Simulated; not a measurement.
# SnSeS (1T monolayer (Janus)): converging the G0W0 gap

Aim: see how the G0W0 gap of SnSeS (1T monolayer (Janus)) on PBE moves with empty bands and screening cutoff, and what each rung costs.

Calculated with an electronic-structure code; G0W0 on PBE, plane waves, PAW; PAW set soft_1.

### Step 1. The structure

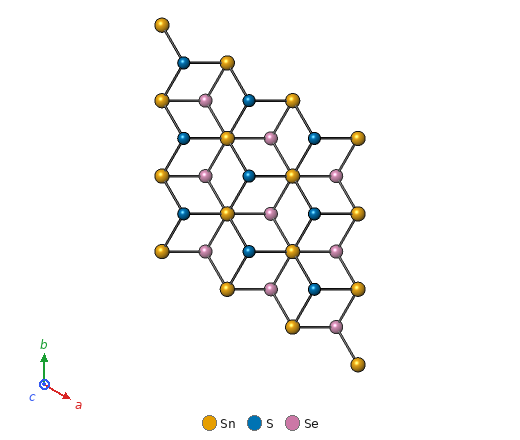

The starting structure, seen from above (tin orange, sulfur blue, selenium pink). 3×3×1 cells are drawn. Some periodic images of atoms are drawn too.

The cell holds 3 atoms: 1 Sn, 1 S and 1 Se. Its edges and angles: a = 3.788 Å, b = 3.788 Å, c = 29.300 Å, α = 90.0°, β = 90.0°, γ = 120.0°. Vacuum lies along c.

The structure was relaxed with PBE. The runs that relaxed it are not among those shown. The Coulomb interaction is cut off across the vacuum.

### Step 2. 116 empty bands, screening to 27 eV

G0W0 replaces the xc potential by the self-energy, built once from these orbitals. Only a window of levels is corrected, while the sums run over the empty bands that the input names. This step takes PAW set soft_1 files.

Contents of input.yaml:

```yaml
crystal:
  lattice:
    - [3.7883324457, 0.0, 0.0]
    - [-1.8941662229, 3.280792136, 0.0]
    - [0.0, 0.0, 29.3]
  atoms:
    - { symbol: Sn, position: [0.0, 0.0, 0.5026720531] }
    - { symbol: S, position: [0.3333333333, 0.6666666667, 0.5523797942] }
    - { symbol: Se, position: [0.6666666667, 0.3333333333, 0.4476202058] }
  periodic: [true, true, false]
kpoints:
  mp_grid: { grid: [6, 6, 1] }
hamiltonian:
  xc: pbe
  pseudopotentials: { kind: paw, paw: { folder: soft_1 } }
scf:
  occupations: { method: fixed }
gw:
  n_empty_bands: 116
  ecut_chi: 27.0
  qp_bands: [v2, c2]
  qp_kpoints: band_edges
  screening: { model: contour_deformation }
```

Launch:

```console
dft run input.yaml --threads 8 --pin off --max-ram 17510MiB --backend cpu --events-out ev --progress --plain --runs-dir out
```

Numbers of over 12 decimals in the logs are rounded to 6 here.

What it wrote:

```text
Engine: dft, aarch64-unknown-linux-gnu
Pseudopotentials: kind: paw
Pseudopotential: Sn, paw, valence charge 14, recommended cutoff 420 eV (normal), soft_1/Sn.paw
Pseudopotential: S, paw, valence charge 6, recommended cutoff 420 eV (normal), soft_1/S.paw
Pseudopotential: Se, paw, valence charge 16, recommended cutoff 420 eV (normal), soft_1/Se.paw
Functional definition: PBE
  parameter kappa = 0.804
  parameter beta = 0.066725
  exchange = pbe_x(kappa = kappa, mu = beta*pi^2/3)
  correlation = pbe_c(beta = beta)
Crystal: 3 atoms, lattice volume = 364.162 Å³
Basis set: ecut = 420 eV, 7093 PW (Γ)
Bands: 22, of which v1, the nominal top of the filled ones, is band 18 counted from 1 (17 counted from 0)
Symmetry: 6 space group operations
Space group: P3m1 (ITA 156), of the structure as read, at distance tolerance 7.1e-5 Å
k-points: 7 of 36 (time reversal used)
Non-local potential: Sn, projectors of the file, l = 0: 2, l = 1: 2, l = 2: 2, l = 3: 1
Non-local potential: S, projectors of the file, l = 0: 2, l = 1: 2, l = 2: 1
Non-local potential: Se, projectors of the file, l = 0: 2, l = 1: 2, l = 2: 3, l = 3: 1
PAW form: soft (Blöchl's): semilocal exchange-correlation on the pseudo side does not see the compensation charge
PAW one-centre angular grid: Sn, 590 points (default); XC on 64 Gauss nodes
PAW one-centre angular grid: S, 110 points (default); XC on 64 Gauss nodes
PAW one-centre angular grid: Se, 590 points (default); XC on 64 Gauss nodes
Initial density: superposition of atomic densities (neutral atoms: chi_scale 0, normalization atom)
Initial wavefunctions: pseudopotential atomic-orbital guess
Functional: x = pbe(κ = 0.804, μ = 0.219515), c = pbe(β = 0.066725)
SCF iter   1: F=—  HF=-12396.886376 eV  |F-HF|=—  |Δ(HF+E_count)|=         —  Δρ=1.59e-2  dr2=1.52e0  ethr=3.10e-3  ⟨swp⟩=8.1  Hψ=810  notcnv=0  defer=13
preconditioner: auto → none  [insulator: Δε(μ)=1.217 eV  Ē_g=15.286 eV  n_scr=16 (ndim 8)  ℏωp=9.9 eV  f_vac=0.763  ε∞_Penn≈1.4]
SCF iter   2: F=—  HF=-12396.626227 eV  |F-HF|=—  |Δ(HF+E_count)|=   2.60e-1  Δρ=9.11e-3  dr2=1.19e0  ethr=3.10e-3  ⟨swp⟩=5.0  Hψ=426  notcnv=0  defer=11
SCF iter   3: F=—  HF=-12396.720660 eV  |F-HF|=—  |Δ(HF+E_count)|=   9.44e-2  Δρ=8.17e-3  dr2=2.37e0  ethr=3.10e-3  ⟨swp⟩=5.4  Hψ=319  notcnv=0  defer=13
SCF iter   4: F=—  HF=-12396.477219 eV  |F-HF|=—  |Δ(HF+E_count)|=   2.43e-1  Δρ=3.81e-3  dr2=9.59e-2  ethr=3.10e-3  ⟨swp⟩=4.1  Hψ=263  notcnv=0  defer=13
SCF iter   5: F=—  HF=-12396.469258 eV  |F-HF|=—  |Δ(HF+E_count)|=   7.96e-3  Δρ=1.68e-3  dr2=6.69e-3  ethr=2.66e-4  ⟨swp⟩=4.0  Hψ=272  notcnv=0  defer=14
SCF iter   6: F=—  HF=-12396.470003 eV  |F-HF|=—  |Δ(HF+E_count)|=   7.44e-4  Δρ=3.23e-4  dr2=2.98e-4  ethr=1.86e-5  ⟨swp⟩=4.1  Hψ=277  notcnv=0  defer=14
SCF iter   7: F=—  HF=-12396.470065 eV  |F-HF|=—  |Δ(HF+E_count)|=   6.24e-5  Δρ=5.83e-5  dr2=1.02e-5  ethr=8.28e-7  ⟨swp⟩=3.4  Hψ=354  notcnv=0  defer=14
SCF iter   8: F=—  HF=-12396.470069 eV  |F-HF|=—  |Δ(HF+E_count)|=   3.70e-6  Δρ=1.75e-5  dr2=7.20e-7  ethr=2.83e-8  ⟨swp⟩=3.6  Hψ=319  notcnv=0  defer=14
SCF iter   9: F=-12396.470069 eV  HF=-12396.470070 eV  |F-HF|=5.51e-8  |Δ(HF+E_count)|=   5.42e-7  Δρ=4.76e-6  dr2=8.13e-8  ethr=2.78e-10  ⟨swp⟩=17.1  Hψ=1042  notcnv=0
SCF 1 converged in 9 iterations: F = -12396.470069 eV  dr2 = 8.13e-8
  greatest PAW one-centre occupation: 1.000 electrons in one spin orbital (limit 2), on the Se atom at site 2 (counted from 0), in its partial waves of l = 2
NSCF: frozen V_eff on 7 k-points
G₀W₀ screening: q 1/7
[... further progress lines ...]
SCF converged after 9 iterations
Free energy (F): -12396.470069 eV
Harris-Foulkes:  -12396.470070 eV  (|F-HF|=5.51e-8)
Internal energy: -12396.470069 eV  (E = F + TS)
E sigma→0 (E₀):  -12396.470069 eV
Fermi energy:    -6.252340 eV
--- Per-component energies (eV) ---
  E_band       = -979.899365
  E_kinetic    = 382.991236
  E_local      = -59618.031331  (includes V_loc(G=0)·N_el)
  E_nonlocal   = -174.888590
  E_hartree    = 29602.962077
  E_xc         = -298.188357
  E_vxc        = -251.235010  (∫ρ·V_xc dr)
  E_paw        = -7110.302315  (= ΣΔE_a)
  E_vpaw       = -524.629805  (= ΣTr[D̂ρ^β])
  E_aug_tail   = -0.000088  (compensation charges beyond the density's cutoff)
  E_ewald      = 24818.987297
  E_smearing   = -0.000000  (= −TS)
  E_closure    = -0.000000  (closes the sum)
  Σ components = -12396.470069   (vs F -12396.470069, Δ=0.00e0)
--- Band table (eV; the first three rows and the last of 7) ---
  k-point 0: bands = [... 14 lower, -7.1456, -7.1456, -6.2523, -6.2523, -4.5987, -2.9803, -1.4558, -1.4558]
  k-point 1: bands = [... 14 lower, -7.6411, -7.4674, -7.1672, -6.3101, -3.9810, -2.2161, -1.1830, -0.9099]
  k-point 2: bands = [... 14 lower, -8.4407, -8.3477, -6.9789, -6.5291, -4.7786, -1.9088, -0.5743, -0.3194]
  k-point 6: bands = [... 14 lower, -9.7748, -9.4853, -7.1600, -7.0216, -4.2243, -0.7617, -0.6465, 0.4700]
--- G₀W₀: contour deformation, 7 samples at zero and on the imaginary axis and 3 off it, 36 q-points, 116 empty bands' worth ---
  eigenvalues of the whole cell's RPA ε∞ on this k-mesh (on a slab, of 1 + 4πα/V) = 1.1644, 2.9721, 2.9721; static W/v taken at q = 0 is 0.538282
  bands read: the sum over 134 bands ends inside a degenerate multiplet in 1 slot, whose members it reads at an even weight; the widest, k=0: bands 134 to 135 (counted from 1) at 1/2 each
  gw.qp_kpoints: band_edges: 6 of 7 stored k-points solved, in 1 pass; an edge of the gap read off the rows below is read off those points alone
    valence top: of the k-points left out ik 5 came nearest to being solved in a further pass, in band 18 (counted from 1, as in the quasiparticle table): it holds the edge there only if its correction is more favourable than any solved in that band by at least 0.553 eV; those differ by 0.161 eV
    conduction bottom: of the k-points left out ik 5 came nearest to being solved in a further pass, in band 19 (counted from 1, as in the quasiparticle table): it holds the edge there only if its correction is more favourable than any solved in that band by at least 0.847 eV; those differ by 0.180 eV
  `?` marks the rows in doubt; gw_qp.tsv's column doubts and the gw_qp event give each row's grounds
    ik  band        ε_KS         Σx   Σc(E_QP)       V_xc       Z   E_QP_lin       E_QP  E_QP is
     0    17     -6.2523   -17.5309     2.0108   -15.4594  0.7312    -6.3131    -6.3130  root
     0    18     -6.2523   -17.5309     2.0108   -15.4594  0.7312    -6.3131    -6.3130  root
     0    19     -4.5987   -11.1598    -2.4073   -14.5871  0.7642    -3.5393    -3.5787  root
     0    20     -2.9803    -8.1181    -3.2549   -12.2862  0.7721    -2.0350    -2.0671  root
     1    17     -7.1672   -16.9280     2.6509   -14.0125  0.7058    -7.4353    -7.4318  root
     1    18     -6.3101   -17.5848     2.0513   -15.4686  0.7286    -6.3751    -6.3749  root
     1    19     -3.9810   -11.7779    -2.6204   -15.5506  0.7436    -2.7590    -2.8288  root
     1    20     -2.2161    -7.8041    -3.3138   -12.0491  0.7688    -1.2529    -1.2849  root
     2    17     -6.9789   -17.3089     2.5889   -14.4875  0.7098    -7.2137    -7.2114  root
     2    18     -6.5291   -17.5667     2.1485   -15.3161  0.7230    -6.6317    -6.6313  root
     2    19     -4.7786   -10.7256    -2.5101   -14.2849  0.7520    -3.6827    -3.7293  root
     2    20     -1.9088    -7.8113    -3.3724   -12.1271  0.7623    -0.9396    -0.9655  root
     3    17     -6.9623   -17.3150     2.5261   -14.5571  0.7096    -7.1966    -7.1941  root
     3    18     -6.6449   -17.5596     2.1971   -15.2427  0.7198    -6.7653    -6.7648  root
     3    19     -5.2798   -10.6292    -2.3360   -13.9557  0.7547    -4.2519    -4.2893  root ?
     3    20     -1.9961    -7.6282    -3.3806   -11.9322  0.7756    -1.0310    -1.0728  root
     4    17     -7.2060   -16.8142     2.3105   -14.3018  0.7052    -7.4094    -7.4079  root
     4    18     -6.7425   -17.2797     2.3984   -14.6917  0.7173    -6.9335    -6.9321  root
     4    19     -3.9892   -11.7925    -2.6849   -15.6482  0.7370    -2.7378    -2.8184  root
     4    20     -1.3382    -7.8927    -3.5867   -12.5148  0.7584    -0.2494    -0.3028  root
     6    17     -7.1600   -17.2951     2.6432   -14.4307  0.6964    -7.3823    -7.3812  root
     6    18     -7.0216   -17.1464     2.4015   -14.5230  0.7118    -7.2458    -7.2436  root
     6    19     -4.2243   -11.1705    -2.6774   -14.9754  0.7385    -3.0295    -3.0966  root
     6    20     -0.7617    -7.8342    -3.6027   -12.4254  0.7562     0.2921     0.2267  root
```

The job ended after 22 s (8 threads of Arm Neoverse V1, shared host; peak memory 1.8 GiB).

This step gave:

```yaml
bands_summed: 134
plane_waves_in_the_screening_matrix: 127
q_points_in_the_mesh: 36
g0w0_gap_on_the_mesh: 2.024 eV
k_of_the_valence_top: 0, 0, 0
k_of_the_conduction_bottom: 0, -0.5, 0
starting_gap_on_the_mesh: 0.9725 eV
z_at_the_valence_top: 0.7312
z_at_the_conduction_bottom: 0.7547
least_direct_g0w0_gap_on_the_computed_points: 2.476 eV
```

The gap on the mesh goes from 0.97 eV to 2.02 eV, a correction of +1.05 eV. The program marks an edge row as in doubt. Between the two edge states, bare exchange in place of the xc potential would open the gap by 5.40 eV, and correlation takes back 4.35 eV.

### Step 3. 328 empty bands, screening to 54 eV

Bands and screening cutoff are moved together, since each hides the error of the other.

input.yaml, as its differences from that of step 2:

```diff
@@ -18,4 +18,4 @@
 gw:
-  n_empty_bands: 116
-  ecut_chi: 27.0
+  n_empty_bands: 328
+  ecut_chi: 54.0
   qp_bands: [v2, c2]
```

What it wrote:

```text
[...]
Crystal: 3 atoms, lattice volume = 364.162 Å³
Basis set: ecut = 420 eV, 7093 PW (Γ)
Bands: 22, of which v1, the nominal top of the filled ones, is band 18 counted from 1 (17 counted from 0)
Symmetry: 6 space group operations
[...]
k-points: 7 of 36 (time reversal used)
[...]
SCF iter   1: F=—  HF=-12396.886376 eV  |F-HF|=—  |Δ(HF+E_count)|=         —  Δρ=1.59e-2  dr2=1.52e0  ethr=3.10e-3  ⟨swp⟩=8.1  Hψ=810  notcnv=0  defer=13
[...]
SCF iter   9: F=-12396.470069 eV  HF=-12396.470070 eV  |F-HF|=5.51e-8  |Δ(HF+E_count)|=   5.42e-7  Δρ=4.76e-6  dr2=8.13e-8  ethr=2.78e-10  ⟨swp⟩=17.1  Hψ=1042  notcnv=0
SCF 1 converged in 9 iterations: F = -12396.470069 eV  dr2 = 8.13e-8
[...]
NSCF: frozen V_eff on 7 k-points
G₀W₀ screening: q 1/7
[... further progress lines ...]
SCF converged after 9 iterations
Free energy (F): -12396.470069 eV
[...]
Internal energy: -12396.470069 eV  (E = F + TS)
E sigma→0 (E₀):  -12396.470069 eV
Fermi energy:    -6.252340 eV
[...]
--- Band table (eV; the first three rows and the last of 7) ---
  k-point 0: bands = [... 14 lower, -7.1456, -7.1456, -6.2523, -6.2523, -4.5987, -2.9803, -1.4558, -1.4558]
  k-point 1: bands = [... 14 lower, -7.6411, -7.4674, -7.1672, -6.3101, -3.9810, -2.2161, -1.1830, -0.9099]
  k-point 2: bands = [... 14 lower, -8.4407, -8.3477, -6.9789, -6.5291, -4.7786, -1.9088, -0.5743, -0.3194]
  k-point 6: bands = [... 14 lower, -9.7748, -9.4853, -7.1600, -7.0216, -4.2243, -0.7617, -0.6465, 0.4700]
[...]
0    17     -6.2523   -17.5309     1.7058   -15.4594  0.7228    -6.6228    -6.6181  root
     0    18     -6.2523   -17.5309     1.7058   -15.4594  0.7228    -6.6228    -6.6181  root
     0    19     -4.5987   -11.1598    -2.6932   -14.5871  0.7576    -3.8490    -3.8646  root
     0    20     -2.9803    -8.1181    -3.5264   -12.2862  0.7677    -2.3250    -2.3386  root
     1    17     -7.1672   -16.9280     2.4137   -14.0125  0.7001    -7.6825    -7.6691  root
     1    18     -6.3101   -17.5848     1.7580   -15.4686  0.7200    -6.6728    -6.6683  root
     1    19     -3.9810   -11.7779    -2.9485   -15.5506  0.7361    -3.1283    -3.1568  root
     1    20     -2.2161    -7.8041    -3.5927   -12.0491  0.7663    -1.5532    -1.5637  root
[...]
6    17     -7.1600   -17.2951     2.4127   -14.4307  0.6894    -7.6210    -7.6117  root
     6    18     -7.0216   -17.1464     2.1590   -14.5230  0.7052    -7.4968    -7.4861  root
     6    19     -4.2243   -11.1705    -2.9897   -14.9754  0.7313    -3.3808    -3.4090  root
     6    20     -0.7617    -7.8342    -3.8882   -12.4254  0.7494    -0.0301    -0.0588  root
```

The job ended after 1.7 min (8 threads; peak memory 5 GiB; 13 min of CPU time).

This step gave:

```
bands summed                                 : 346
plane waves in the screening matrix          : 323
q-points in the mesh                         : 36
G0W0 gap on the mesh                         : 2.035 eV
k of the valence top                         : 0, 0, 0
k of the conduction bottom                   : 0, -0.5, 0
starting gap on the mesh                     : 0.9725 eV
Z at the valence top                         : 0.7228
Z at the conduction bottom                   : 0.7483
least direct G0W0 gap on the computed points : 2.450 eV
```

Against the run with 6×6×1 mesh, 116 empty bands, screening to 27 eV, PAW set soft_1 files, the gap moves by +0.011 eV.

### Step 4. 706 empty bands, screening to 90 eV

input.yaml, as its differences from that of step 3:

```diff
@@ -17,5 +17,6 @@
   occupations: { method: fixed }
+  convergence: { dr2_threshold: 1.0e-10 }
 gw:
-  n_empty_bands: 328
-  ecut_chi: 54.0
+  n_empty_bands: 706
+  ecut_chi: 90.0
   qp_bands: [v2, c2]
```

What it wrote:

```text
[...]
Crystal: 3 atoms, lattice volume = 364.162 Å³
Basis set: ecut = 420 eV, 7093 PW (Γ)
Bands: 22, of which v1, the nominal top of the filled ones, is band 18 counted from 1 (17 counted from 0)
Symmetry: 6 space group operations
[...]
k-points: 7 of 36 (time reversal used)
[...]
1    20     -2.2159    -7.8040    -3.7642   -12.0489  0.7653    -1.7314    -1.7352  root
[...]
6    17     -7.1599   -17.2952     2.2125   -14.4306  0.6855    -7.8324    -7.8119  root
     6    18     -7.0215   -17.1464     1.9543   -14.5229  0.7016    -7.7172    -7.6906  root
     6    19     -4.2242   -11.1704    -3.2200   -14.9754  0.7279    -3.6267    -3.6392  root
     6    20     -0.7616    -7.8341    -4.0655   -12.4252  0.7449    -0.2213    -0.2359  root
[key lines of the parts left out:]
SCF converged after 12 iterations
Free energy (F): -12396.470070 eV
Fermi energy:    -6.252219 eV
```

Wall time 9.2 min (8 threads); peak memory 14 GiB.

Numbers from this step:

- bands summed: 724
- plane waves in the screening matrix: 651
- G0W0 gap on the mesh: 2.074 eV
- k of the valence top: 0, 0, 0
- k of the conduction bottom: 0, -0.5, 0
- starting gap on the mesh: 0.9725 eV
- least direct G0W0 gap on the computed points: 2.466 eV

Against the run with 6×6×1 mesh, 328 empty bands, screening to 54 eV, PAW set soft_1 files, the gap moves by +0.04 eV.

(Continued in part 2 of 2.)

[Paths, hosts, dates, memory and timing lines, banners, echoed tables and standing remarks are left out of the program output.]

[Logs are printed without paths, hosts, clocks, repeated set-up lines and the standing remarks that a program may print on its own settings, such as how far it seeks lower states.]

[Runs of the session that timed out or met a known fault of the program may be left out.]

[Cells called generated may have been cut or substituted from an entry of the Crystallography Open Database or the Materials Project.]

[Hosts, paths, dates, database ids (printed as entryN), source tags and the programs' standing remarks are cut or masked in the printed files.]
